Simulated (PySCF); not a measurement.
**Geometry relaxation, with input and output: C6H10Sn**

The run: geometry relaxation of C6H10Sn, SMILES CC1=C[C@H]([SnH3])C=C1. Method and program: PBE0-D3(BJ)/def2-SVP geometry optimisation from the GFN2-xTB point and Hessian, gas phase (PySCF 2.14.0).

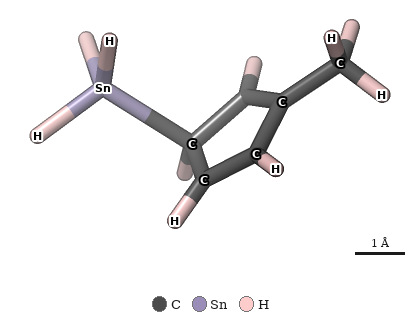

Fig. 1: The starting structure (stick view, seen at a tilt). Sticks mark near contacts. Bond lengths as drawn: C–C 1.34 to 1.49 Å, C–H 1.07 to 1.09 Å, C–Sn 2.20 Å and H–Sn 1.66 to 1.68 Å.

### Results in brief

- outcome: converged
- total energy: −448.465564 hartree
- hardware: 1 CPU thread, shared host
- wall time: 1.7 min
- peak memory: 0.68 GiB

### Input file
```
{"job": {"xc": "PBE0", "basis": "def2-SVP", "kind": "refine"}, "charge": 0, "multiplicity": 1}
C     -1.101616     3.101678     2.595797
C     -0.732594     1.966234     1.704863
C     -1.469599     1.415934     0.717952
C     -0.724135     0.296041     0.117746
Sn    -1.732350    -1.551118     0.746732
C      0.572851     0.324683     0.816141
C      0.536581     1.281512     1.760294
H     -0.390349     3.919645     2.481289
H     -2.098139     3.467152     2.359727
H     -1.081359     2.786719     3.639011
H     -2.445044     1.723988     0.387218
H     -0.680197     0.277769    -0.967826
H     -1.855233    -1.605894     2.404848
H     -3.278526    -1.656171     0.110799
H     -0.909946    -2.922066     0.242915
H      1.392241    -0.327516     0.574225
H      1.324551     1.533495     2.448170
```

The first line tells a small driver script what to run in PySCF; the rest is the geometry in Å.

Command:
```bash
OMP_NUM_THREADS=1 python <driver script> task.json out
```

### What the program printed
```
step      E/eV     max force
  0    -12203.24180   0.7560
  1    -12203.34072   0.3889
  2    -12203.36432   0.1585
  3    -12203.36821   0.1335
  4    -12203.36941   0.0348
  5    -12203.36958   0.0137
```

### Trajectory as extended XYZ (Å, eV, eV/Å), 6 frames, from step=0 to step=5
```
17
Properties=species:S:1:pos:R:3:forces:R:3 step=0 energy=-12203.24180
C    -1.1016    3.1017    2.5958    0.0380  -0.3850  -0.3020
C    -0.7326    1.9662    1.7049    0.0720   0.5430   0.5210
C    -1.4696    1.4159    0.7180   -0.1510  -0.4110  -0.4000
C    -0.7241    0.2960    0.1177   -0.0040   0.0220   0.2860
Sn   -1.7324   -1.5511    0.7467    0.1680   0.2910  -0.1490
C     0.5729    0.3247    0.8161   -0.1430  -0.4190  -0.4150
C     0.5366    1.2815    1.7603   -0.0460   0.2630   0.2080
H    -0.3903    3.9196    2.4813    0.2300   0.3500   0.0220
H    -2.0981    3.4672    2.3597   -0.3570   0.2010  -0.0170
H    -1.0814    2.7867    3.6390   -0.0170  -0.0260   0.4290
H    -2.4450    1.7240    0.3872   -0.5840   0.2170  -0.1020
H    -0.6802    0.2778   -0.9678   -0.0380  -0.1490  -0.5350
H    -1.8552   -1.6059    2.4048    0.0280   0.1260   0.7390
H    -3.2785   -1.6562    0.1108   -0.5810   0.0970  -0.3340
H    -0.9099   -2.9221    0.2429    0.4270  -0.4340  -0.2740
H     1.3922   -0.3275    0.5742    0.5020  -0.3700  -0.0660
H     1.3246    1.5335    2.4482    0.4570   0.0820   0.3880
17
Properties=species:S:1:pos:R:3:forces:R:3 step=1 energy=-12203.34072
C    -1.1122    3.0868    2.6009    0.0230  -0.1660  -0.1240
C    -0.7321    1.9630    1.6995    0.0300   0.2830   0.2650
C    -1.4688    1.4188    0.6978   -0.1280  -0.1840  -0.2080
C    -0.7205    0.3024    0.0948   -0.0220  -0.0390   0.0780
Sn   -1.7287   -1.5395    0.7675    0.0140   0.0180  -0.0160
C     0.5759    0.3181    0.7948   -0.0320  -0.2440  -0.2140
C     0.5371    1.2712    1.7538    0.0210   0.1480   0.1370
H    -0.3835    3.9034    2.5301    0.0930   0.1570   0.0240
H    -2.0995    3.4796    2.3435   -0.1700   0.1060  -0.0040
H    -1.1329    2.7579    3.6470   -0.0170  -0.0050   0.1980
H    -2.4518    1.7365    0.3736   -0.3040   0.1040  -0.0500
H    -0.6946    0.2503   -0.9976   -0.0320  -0.0970  -0.2470
H    -1.8193   -1.5333    2.4635    0.0330   0.0800   0.1600
H    -3.3043   -1.6269    0.1111   -0.1090   0.0620  -0.0920
H    -0.8691   -2.9228    0.2459    0.1150  -0.0560  -0.0770
H     1.4029   -0.3387    0.5577    0.2550  -0.2020  -0.0320
H     1.3285    1.5055    2.4559    0.2300   0.0340   0.2020
17
Properties=species:S:1:pos:R:3:forces:R:3 step=2 energy=-12203.36432
C    -1.1235    3.0670    2.6075    0.0180   0.0010   0.0200
C    -0.7319    1.9572    1.6910    0.0150   0.1150   0.1080
C    -1.4686    1.4211    0.6765   -0.0660  -0.0720  -0.0820
C    -0.7193    0.3051    0.0699    0.0160   0.0200  -0.0330
Sn   -1.7226   -1.5212    0.7883    0.0200   0.0360   0.0480
C     0.5781    0.3109    0.7717   -0.0090  -0.1110  -0.0810
C     0.5374    1.2594    1.7438    0.0390   0.0650   0.0730
H    -0.3750    3.8779    2.5887   -0.0520  -0.0270   0.0140
H    -2.0974    3.4902    2.3244    0.0010   0.0220   0.0280
H    -1.1928    2.7161    3.6516   -0.0030   0.0340  -0.0270
H    -2.4579    1.7449    0.3588   -0.1100   0.0300  -0.0180
H    -0.7085    0.2262   -1.0265   -0.0190  -0.0450  -0.0460
H    -1.7814   -1.4452    2.4916    0.0120   0.0310   0.0330
H    -3.3011   -1.6015    0.1297   -0.0710   0.0210  -0.0460
H    -0.8464   -2.9006    0.2746    0.0560  -0.0480  -0.0390
H     1.4085   -0.3521    0.5388    0.0870  -0.0810  -0.0110
H     1.3295    1.4766    2.4594    0.0680   0.0090   0.0610
17
Properties=species:S:1:pos:R:3:forces:R:3 step=3 energy=-12203.36821
C    -1.1365    3.0503    2.6110    0.0200  -0.0620  -0.1010
C    -0.7312    1.9494    1.6875   -0.0160   0.0200   0.0110
C    -1.4578    1.4233    0.6550   -0.0010  -0.0110   0.0100
C    -0.7028    0.3091    0.0507    0.0240   0.0170  -0.0350
Sn   -1.7229   -1.4998    0.7963   -0.0010   0.0340   0.0480
C     0.5868    0.3029    0.7681    0.0000  -0.0240  -0.0110
C     0.5369    1.2465    1.7502    0.0240   0.0230   0.0240
H    -0.4420    3.8997    2.5431    0.0760   0.0780   0.0000
H    -2.1424    3.4203    2.3799   -0.0870   0.0200  -0.0300
H    -1.1313    2.7180    3.6579   -0.0010  -0.0470   0.1250
H    -2.4470    1.7512    0.3318   -0.0150  -0.0050  -0.0010
H    -0.6929    0.2096   -1.0458   -0.0080  -0.0090   0.0280
H    -1.7528   -1.3875    2.5022    0.0040   0.0000  -0.0310
H    -3.3122   -1.5512    0.1482   -0.0120   0.0010  -0.0110
H    -0.8645   -2.8925    0.2752    0.0130  -0.0180  -0.0080
H     1.4186   -0.3667    0.5453    0.0000  -0.0100  -0.0010
H     1.3212    1.4495    2.4833   -0.0200  -0.0060  -0.0180
17
Properties=species:S:1:pos:R:3:forces:R:3 step=4 energy=-12203.36941
C    -1.1406    3.0398    2.6143    0.0210   0.0030   0.0220
C    -0.7289    1.9493    1.6812    0.0130  -0.0040   0.0030
C    -1.4569    1.4226    0.6489    0.0050   0.0060   0.0010
C    -0.6991    0.3126    0.0407   -0.0130  -0.0160  -0.0060
Sn   -1.7203   -1.4891    0.8090   -0.0020  -0.0010  -0.0040
C     0.5914    0.3060    0.7549   -0.0020   0.0110   0.0110
C     0.5419    1.2500    1.7385   -0.0150  -0.0030  -0.0090
H    -0.4223    3.8770    2.5944   -0.0170  -0.0300  -0.0050
H    -2.1315    3.4373    2.3538   -0.0050   0.0040  -0.0020
H    -1.1838    2.6827    3.6576    0.0020   0.0040  -0.0340
H    -2.4503    1.7450    0.3307    0.0120  -0.0040   0.0020
H    -0.6992    0.2015   -1.0544   -0.0010   0.0040   0.0280
H    -1.7501   -1.3555    2.5124    0.0030  -0.0010  -0.0210
H    -3.3104   -1.5434    0.1553    0.0210  -0.0030   0.0080
H    -0.8618   -2.8916    0.3017   -0.0130   0.0210   0.0080
H     1.4225   -0.3647    0.5305   -0.0080   0.0100   0.0000
H     1.3265    1.4525    2.4703   -0.0020  -0.0010  -0.0010
17
Properties=species:S:1:pos:R:3:forces:R:3 step=5 energy=-12203.36958
C    -1.1377    3.0437    2.6131   -0.0090   0.0050   0.0090
C    -0.7298    1.9499    1.6833    0.0020  -0.0050  -0.0060
C    -1.4593    1.4224    0.6530    0.0010   0.0020  -0.0010
C    -0.7032    0.3112    0.0452    0.0020   0.0070   0.0030
Sn   -1.7206   -1.4922    0.8059    0.0000  -0.0090  -0.0060
C     0.5881    0.3050    0.7582    0.0000   0.0050   0.0000
C     0.5401    1.2498    1.7405   -0.0010  -0.0040  -0.0020
H    -0.4171    3.8776    2.5880   -0.0010  -0.0030   0.0010
H    -2.1282    3.4434    2.3529    0.0090  -0.0030   0.0020
H    -1.1793    2.6897    3.6567   -0.0010   0.0020  -0.0090
H    -2.4525    1.7452    0.3352    0.0050  -0.0010   0.0010
H    -0.7021    0.2040   -1.0496   -0.0010  -0.0020  -0.0010
H    -1.7533   -1.3646    2.5080   -0.0010   0.0010   0.0030
H    -3.3072   -1.5524    0.1482    0.0020   0.0000   0.0030
H    -0.8555   -2.8882    0.2975   -0.0030   0.0020   0.0020
H     1.4190   -0.3652    0.5328   -0.0030   0.0030   0.0010
H     1.3257    1.4528    2.4711   -0.0010   0.0000   0.0000
```

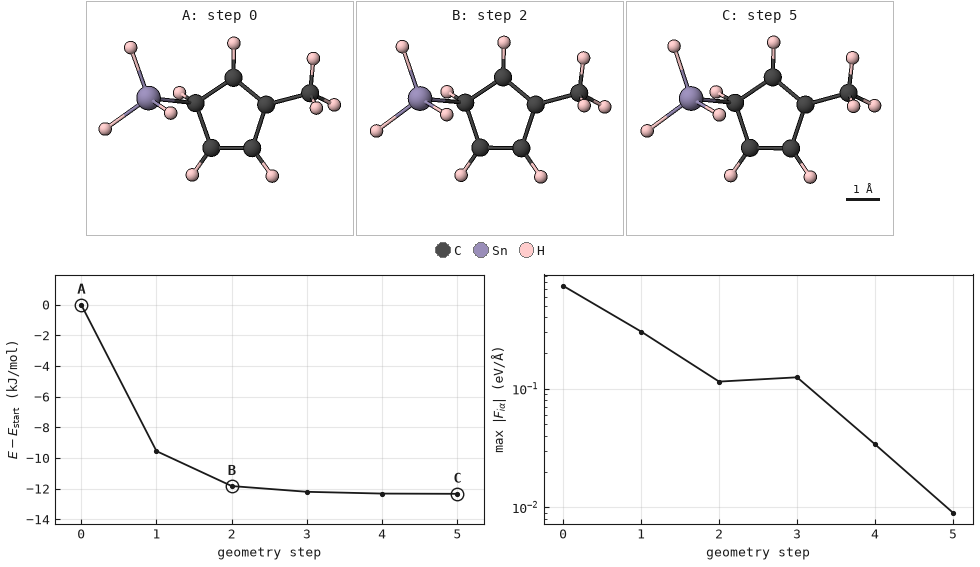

Fig. 2: Frames of the relaxation (ball-and-stick view, seen at a tilt) above the curves, on which the letters mark them (steps are counted from 0).

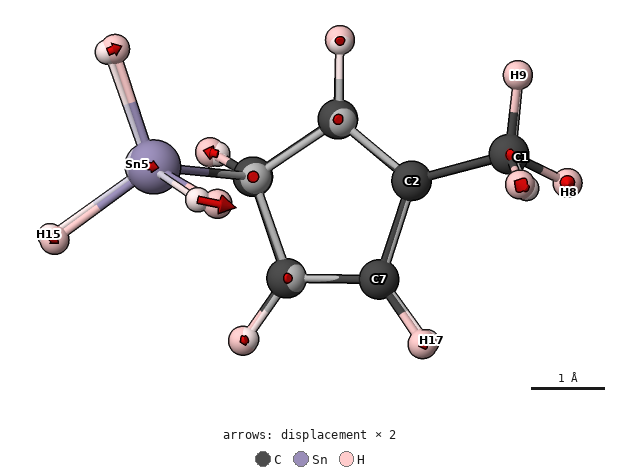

Fig. 3: Start (faint) and end (solid) with the displacements as red arrows, magnified 2 times (ball-and-stick view, seen at a tilt). The two geometries are laid on each other by the best rigid fit. After 5 geometry steps the energy has fallen by 12.3 kJ/mol. The largest force component goes from 0.74 to 0.009 eV/Å. H13 moves most after the best rigid fit: 0.28 Å. Largest moves by element: H 0.28 Å, Sn 0.08 Å, C 0.08 Å. Distances before and after: Sn5–H13 1.664 → 1.707 Å, Sn5–H14 1.675 → 1.719 Å, C2–C3 1.349 → 1.368 Å, C6–C7 1.345 → 1.364 Å. Among the angles that change: H13–Sn5–H14 107.9° → 111.5°, C4–Sn5–H13 110.3° → 107.0°, C3–C4–Sn5 106.9° → 103.7°. (Atoms are counted from 1 in the order of the input.)

Hardware used: one thread of Arm Neoverse V2. The machine was shared with other jobs.
